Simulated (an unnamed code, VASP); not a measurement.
**Si5H (H-terminated Si(111)): VASP beside the unnamed code**

One calculation is typed for both programs; each brings its own data sets and cutoff. How far apart do they land? The structure shown is the end of the VASP relaxation below.

Main program and level: unnamed code; plane waves, with VASP 6.6.1 beside it; single point at PBE and band structure at PBE.

### 1. The starting structure

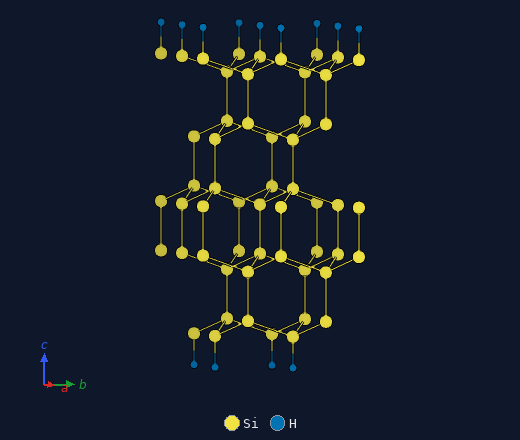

The starting structure, seen from the side, with the c axis up (silicon yellow, hydrogen blue). 2×2×1 cells are drawn. Some periodic images of atoms are drawn too.

The cell holds 12 atoms: 10 Si and 2 H. Cell: a = 3.867 Å, b = 3.867 Å, c = 32.359 Å, α = 90.0°, β = 90.0°, γ = 60.0°. It derives from Si. As first built, before any earlier steps moved the atoms: 10 layers of Si at this functional's lattice, H on top and H below. Vacuum lies along c.

Coordinates:

```cif
data_structure
_symmetry_space_group_name_H-M 'P 1'
_symmetry_Int_Tables_number 1
_cell_length_a 3.8669
_cell_length_b 3.8669
_cell_length_c 32.3587
_cell_angle_alpha 90.000
_cell_angle_beta 90.000
_cell_angle_gamma 60.000
_cell_volume 419.04
loop_
_atom_site_label
_atom_site_type_symbol
_atom_site_fract_x
_atom_site_fract_y
_atom_site_fract_z
_atom_site_occupancy
Si1 Si 0.33333 0.33333 0.29333 1
Si2 Si 0.66667 0.66667 0.31695 1
Si3 Si 0.66667 0.66667 0.39014 1
Si4 Si 0.00000 0.00000 0.41462 1
Si5 Si 0.00000 0.00000 0.48780 1
Si6 Si 0.33333 0.33333 0.51220 1
Si7 Si 0.33333 0.33333 0.58538 1
Si8 Si 0.66667 0.66667 0.60986 1
Si9 Si 0.66667 0.66667 0.68305 1
Si10 Si 0.00000 0.00000 0.70667 1
H11 H 0.33333 0.33333 0.24675 1
H12 H 0.00000 0.00000 0.75325 1
```

### 2. VASP: relaxation, PBE

This run makes the geometry at which the two programs are then compared.

Lines of VASP's logs that name or quote its potential files are left out.

INCAR reads:

```
SYSTEM = Si5H
PREC = Normal
ENCUT = 320
EDIFF = 1E-05
NELM = 120
ISMEAR = 0
SIGMA = 0.03
LREAL = .FALSE.
ALGO = Fast
GGA = PE
NBANDS = 33
LORBIT = 11
LWAVE = .FALSE.
LCHARG = .FALSE.
KPAR = 4
IBRION = 2
NSW = 60
ISIF = 2
EDIFFG = -0.03
POTIM = 0.4
MAXMIX = 40
IDIPOL = 3
LDIPOL = .TRUE.
DIPOL = 0.5 0.5 0.5
```

POSCAR reads:

```
Si5H
1.0
    3.8669468306      0.0000000000      0.0000000000
    1.9334734153      3.3488741904      0.0000000000
    0.0000000000      0.0000000000     32.3587326797
Si H
10 2
Direct
    0.3333333300      0.3333333300      0.2926567000
    0.6666666700      0.6666666700      0.3170500300
    0.6666666700      0.6666666700      0.3902300200
    0.0000000000      0.0000000000      0.4146233500
    0.0000000000      0.0000000000      0.4878033400
    0.3333333300      0.3333333300      0.5121966600
    0.3333333300      0.3333333300      0.5853766500
    0.6666666700      0.6666666700      0.6097699800
    0.6666666700      0.6666666700      0.6829499700
    0.0000000000      0.0000000000      0.7073433000
    0.3333333300      0.3333333300      0.2472284700
    0.0000000000      0.0000000000      0.7527715300
```

KPOINTS reads:

```
Automatic mesh
0
Gamma
9 9 1
0 0 0
```

Potentials, in the order of the species: Si and H (PBE family, release 64).

Launch:

```console
$ mpirun -np 4 vasp_std
```

Numbers of over 12 decimals in the logs are rounded to 6 here.

Output:

```text
[banner, memory and clock lines left out]
running    4 mpi-ranks, on    1 nodes
 distrk:  each k-point on    1 cores,    4 groups
 distr:  one band on    1 cores,    1 groups

 POSCAR found type information on POSCAR SiH
 POSCAR found :  2 types and      12 ions
 LDA part: xc-table for (Slater+PW92), standard interpolation
 POSCAR, INCAR and KPOINTS ok, starting setup
 FFT: planning ... GRIDC
 FFT: planning ... GRID_SOFT
 FFT: planning ... GRID
 WAVECAR not read
 entering main loop
       N       E                     dE             d eps       ncg     rms          rms(c)
DAV:   1     0.124407742441E+03    0.12441E+03   -0.11124E+04   792   0.656E+02
DAV:   2    -0.499065046021E+02   -0.17431E+03   -0.16731E+03  1067   0.146E+02
DAV:   3    -0.618582267066E+02   -0.11952E+02   -0.11771E+02   957   0.386E+01
DAV:   4    -0.622742063179E+02   -0.41598E+00   -0.41498E+00  1239   0.856E+00
DAV:   5    -0.622832211409E+02   -0.90148E-02   -0.90119E-02  1136   0.121E+00    0.120E+01
RMM:   6    -0.612659095351E+02    0.10173E+01   -0.48790E-01   792   0.229E+00    0.715E+00
RMM:   7    -0.607827493328E+02    0.48316E+00   -0.13363E+00   825   0.395E+00    0.669E-01
RMM:   8    -0.607755161005E+02    0.72332E-02   -0.11094E-01   808   0.131E+00    0.256E-01
RMM:   9    -0.607752744219E+02    0.24168E-03   -0.25488E-02   853   0.625E-01    0.229E-01
RMM:  10    -0.607748886242E+02    0.38580E-03   -0.63064E-03   861   0.317E-01    0.172E-01
RMM:  11    -0.607744683796E+02    0.42024E-03   -0.29710E-03   808   0.194E-01    0.923E-02
RMM:  12    -0.607743076228E+02    0.16076E-03   -0.14431E-03   840   0.127E-01    0.372E-02
RMM:  13    -0.607746798013E+02   -0.37218E-03   -0.31789E-04   846   0.682E-02    0.306E-02
RMM:  14    -0.607753648292E+02   -0.68503E-03   -0.29035E-04   761   0.540E-02    0.158E-02
RMM:  15    -0.607757022473E+02   -0.33742E-03   -0.10057E-04   705   0.312E-02    0.152E-02
RMM:  16    -0.607758756507E+02   -0.17340E-03   -0.24980E-05   608   0.184E-02    0.135E-02
RMM:  17    -0.607759500607E+02   -0.74410E-04   -0.83504E-06   552   0.112E-02    0.610E-03
RMM:  18    -0.607759909899E+02   -0.40929E-04   -0.45463E-06   528   0.784E-03    0.326E-03
RMM:  19    -0.607759957073E+02   -0.47173E-05   -0.82618E-07   440   0.458E-03
   1 F= -.60775996E+02 E0= -.60775996E+02  d E =-.607760E+02
[...]
2 F= -.60796362E+02 E0= -.60796362E+02  d E =-.203662E-01
[...]
3 F= -.60802091E+02 E0= -.60802091E+02  d E =-.260951E-01
[...]
4 F= -.60802082E+02 E0= -.60802082E+02  d E =-.260866E-01
 curvature:  -0.37 expect dE=-0.947E-04 dE for cont linesearch -0.101E-04
 ZBRENT: accuracy reached
 trial: gam= 0.02160 g(F)=  0.253E-03 g(S)=  0.000E+00 ort =-0.146E-02 (trialstep = 0.937E+00)
 search vector abs. value=  0.226E-03
 bond charge predicted
       N       E                     dE             d eps       ncg     rms          rms(c)
DAV:   1    -0.608022198568E+02   -0.13804E-03   -0.19987E-03   906   0.174E-01    0.216E-02
RMM:   2    -0.608022028724E+02    0.16984E-04   -0.13072E-04   811   0.528E-02    0.413E-02
RMM:   3    -0.608022374927E+02   -0.34620E-04   -0.47413E-05   727   0.296E-02    0.421E-02
RMM:   4    -0.608022248436E+02    0.12649E-04   -0.92420E-06   507   0.145E-02    0.259E-02
RMM:   5    -0.608022300561E+02   -0.52124E-05   -0.16658E-05   522   0.134E-02
   5 F= -.60802230E+02 E0= -.60802230E+02  d E =-.147730E-03
 trial-energy change:   -0.000148  1 .order   -0.000146   -0.000207   -0.000085
 step:   1.5912(harm=  1.5912)  dis= 0.00266  next Energy=   -60.802258 (dE=-0.176E-03)
 reached required accuracy - stopping structural energy minimisation
```

OUTCAR, selected parts (step 2):

```text
ion  position               nearest neighbor table
   1  0.333  0.333  0.293-  11 1.47   2 2.37   2 2.37   2 2.37
   2  0.667  0.667  0.317-   1 2.37   1 2.37   1 2.37   3 2.37
   3  0.667  0.667  0.390-   4 2.37   4 2.37   4 2.37   2 2.37
   4  0.000  0.000  0.415-   3 2.37   3 2.37   3 2.37   5 2.37
   5  0.000  0.000  0.488-   6 2.37   6 2.37   6 2.37   4 2.37
   6  0.333  0.333  0.512-   5 2.37   5 2.37   5 2.37   7 2.37
   7  0.333  0.333  0.585-   8 2.37   8 2.37   8 2.37   6 2.37
   8  0.667  0.667  0.610-   7 2.37   7 2.37   7 2.37   9 2.37
   9  0.667  0.667  0.683-  10 2.37  10 2.37  10 2.37   8 2.37
  10  0.000  0.000  0.707-  12 1.47   9 2.37   9 2.37   9 2.37
  11  0.333  0.333  0.247-   1 1.47
  12  0.000  0.000  0.753-  10 1.47

  LATTYP: Found a hexagonal cell.
 ALAT       =     3.8669468306
 C/A-ratio  =     8.3680314463

 Subroutine GETGRP returns: Found 12 space group operations
 (whereof  6 operations were pure point group operations)

The static configuration has the point symmetry C_3v.
 The point group associated with its full space group is D_3d.

 Found     12 irreducible k-points:

   k-points           NKPTS =     12   k-points in BZ     NKDIM =     12   number of bands    NBANDS=     33

   dimension x,y,z NGX =    18 NGY =   18 NGZ =  144
   dimension x,y,z NGXF=    36 NGYF=   36 NGZF=  288

   ENCUT  =  320.0 eV  23.52 Ry    4.85 a.u.   5.64  5.64 47.20*2*pi/ulx,y,z

   NELECT =      42.0000    total number of electrons

 k-points in reciprocal lattice and weights: Automatic mesh
   0.00000000  0.00000000  0.00000000       0.012
   0.11111111 -0.00000000  0.00000000       0.074
   0.22222222 -0.00000000  0.00000000       0.074
   0.33333333 -0.00000000  0.00000000       0.074
   0.44444444 -0.00000000  0.00000000       0.074
   0.22222222  0.11111111  0.00000000       0.074
   0.33333333  0.11111111  0.00000000       0.148
   0.44444444  0.11111111  0.00000000       0.148
  -0.44444444  0.11111111  0.00000000       0.074
   0.44444444  0.22222222  0.00000000       0.074
  -0.44444444  0.22222222  0.00000000       0.148
  -0.33333333  0.33333333  0.00000000       0.025

 dipolmoment           0.000000      0.000000      0.000000 electrons x Angstroem

 average (electrostatic) potential at core
       1 -88.5880       2 -88.5795       3 -88.6636       4 -88.6610       5 -88.6644
       6 -88.6644       7 -88.6610       8 -88.6636       9 -88.5795      10 -88.5880
      11 -36.0475      12 -36.0475

 E-fermi :   0.4749

 k-point     1 :       0.0000    0.0000    0.0000
  band No.  band energies     occupation
    ...
     17      -0.2359      2.00000
     18       0.0842      2.00000
     19       0.0842      2.00000
     20       0.3439      2.00000
     21       0.3439      2.00000
     22       1.9631      0.00000
     23       2.1275      0.00000
     24       2.3842      0.00000
     25       2.7147      0.00000
     26       2.9601      0.00000
    ...

 k-point     2 :       0.1111   -0.0000    0.0000
  band No.  band energies     occupation
    ...
     17      -0.5507      2.00000
     18      -0.4783      2.00000
     19      -0.2767      2.00000
     20      -0.1147      2.00000
     21       0.1744      2.00000
     22       2.6213      0.00000
     23       2.6525      0.00000
     24       2.7427      0.00000
     25       2.9696      0.00000
     26       3.1981      0.00000
    ...

 k-point     3 :       0.2222   -0.0000    0.0000
  band No.  band energies     occupation
    ...
     17      -1.3216      2.00000
     18      -0.9705      2.00000
     19      -0.5623      2.00000
     20      -0.5606      2.00000
     21      -0.2358      2.00000
     22       1.9143      0.00000
     23       2.1762      0.00000
     24       2.4943      0.00000
     25       2.7665      0.00000
     26       3.0449      0.00000
    ...

  Total       -0.2298204     -0.2298204     -0.7310339     -0.0000000      0.0000000     -0.0000000
  in kB       -0.8786999     -0.8786999     -2.7950498     -0.0000000      0.0000000     -0.0000000
  external PRESSURE =      -1.5174832 kB  Pullay stress =       0.0000000 kB

  energy-cutoff  :      320.00
  volume of cell :      419.04
      direct lattice vectors                 reciprocal lattice vectors
     3.866946831  0.000000000  0.000000000     0.258601952 -0.149303907  0.000000000
     1.933473415  3.348874190  0.000000000     0.000000000  0.298607814  0.000000000
     0.000000000  0.000000000 32.358732680     0.000000000  0.000000000  0.030903559

 POSITION                                       TOTAL-FORCE (eV/Angst)
 -----------------------------------------------------------------------------------
      1.93347      1.11629      9.49183        -0.000000      0.000000      0.000061
      3.86695      2.23258     10.25621         0.000000      0.000000      0.007316
      3.86695      2.23258     12.62458        -0.000000      0.000000     -0.013798
      0.00000      0.00000     13.41655         0.000000     -0.000000     -0.011407
      0.00000      0.00000     15.78449         0.000000      0.000000     -0.002173
      1.93347      1.11629     16.57425        -0.000000     -0.000000      0.002173
      1.93347      1.11629     18.94218        -0.000000      0.000000      0.011407
      3.86695      2.23258     19.73416        -0.000000     -0.000000      0.013798
      3.86695      2.23258     22.10252         0.000000      0.000000     -0.007316
      0.00000      0.00000     22.86690         0.000000     -0.000000     -0.000061
      1.93347      1.11629      7.98457         0.000000     -0.000000      0.027296
      0.00000      0.00000     24.37416        -0.000000      0.000000     -0.027296
 -----------------------------------------------------------------------------------
    total drift:                                0.000000      0.000000      0.000005

  FREE ENERGIE OF THE ION-ELECTRON SYSTEM (eV)
  ---------------------------------------------------
  free  energy   TOTEN  =       -60.8022300561 eV

  energy  without entropy=      -60.8022300561  energy(sigma->0) =      -60.80223006

 reached required accuracy - stopping structural energy minimisation

 vacuum level on the upper side and lower side of the slab         4.953         4.953

 total charge
# of ion       s       p       d       tot
------------------------------------------
    1        0.742   0.960   0.000   1.702
    2        0.747   0.947   0.000   1.693
    3        0.749   0.932   0.000   1.681
    4        0.751   0.931   0.000   1.681
    5        0.751   0.931   0.000   1.682
    6        0.751   0.931   0.000   1.682
    7        0.751   0.931   0.000   1.681
    8        0.749   0.932   0.000   1.681
    9        0.747   0.947   0.000   1.693
   10        0.742   0.960   0.000   1.702
   11        0.560   0.012   0.000   0.572
   12        0.560   0.012   0.000   0.572
--------------------------------------------------
tot          8.599   9.424   0.000  18.024

[... 3 further parts left out ...]
```

CONTCAR:

```
Si5H
   1.00000000000000
     3.8669468305999999    0.0000000000000000    0.0000000000000000
     1.9334734152999999    3.3488741904000001    0.0000000000000000
     0.0000000000000000    0.0000000000000000   32.3587326796999974
  Si              H
    10     2
Direct
     0.3333333300000021    0.3333333300000021    0.2933312559597444
     0.6666666699999979    0.6666666699999979    0.3169535027432916
     0.6666666699999979    0.6666666699999979    0.3901443247691163
     0.0000000000000000    0.0000000000000000    0.4146191463163835
     0.0000000000000000    0.0000000000000000    0.4877967762055549
     0.3333333300000021    0.3333333300000021    0.5122032237944451
     0.3333333300000021    0.3333333300000021    0.5853808536836165
     0.6666666699999979    0.6666666699999979    0.6098556752308838
     0.6666666699999979    0.6666666699999979    0.6830464972567083
     0.0000000000000000    0.0000000000000000    0.7066687440402557
     0.3333333300000021    0.3333333300000021    0.2467517524526912
     0.0000000000000000    0.0000000000000000    0.7532482475473088
```

[end of part 1 of 2]

[Lines on the potential files, build, host, timing and source positions are cut from VASP's logs without a mark.]

[Logs are printed without paths, hosts, clocks, repeated set-up lines and the standing remarks that a program may print on its own settings, such as how far it seeks lower states.]

[Hosts, paths, dates, database ids (printed as entryN), source tags and the programs' standing remarks are cut or masked in the printed files.]
